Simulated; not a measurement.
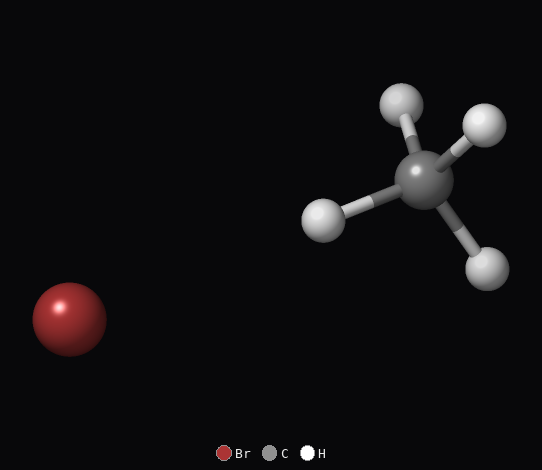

(Drawn from a calculation with the program.)

The picture shows a molecular structure as a ball-and-stick model.

State: charge −1, singlet.

Describe the molecule.

It has 6 atoms: 1 carbon, 4 hydrogen and 1 bromine (CH₄Br⁻). Its SMILES string is `C.[Br-]`. Judged by distances it falls into 2 fragments: Br, CH4. It has no ring. Coordination: 1 C tetrahedral.

Time and hardware: the run behind this (6 atoms in its input) took 15 s of wall time on 2 threads (processor not recorded). The program was a development build.
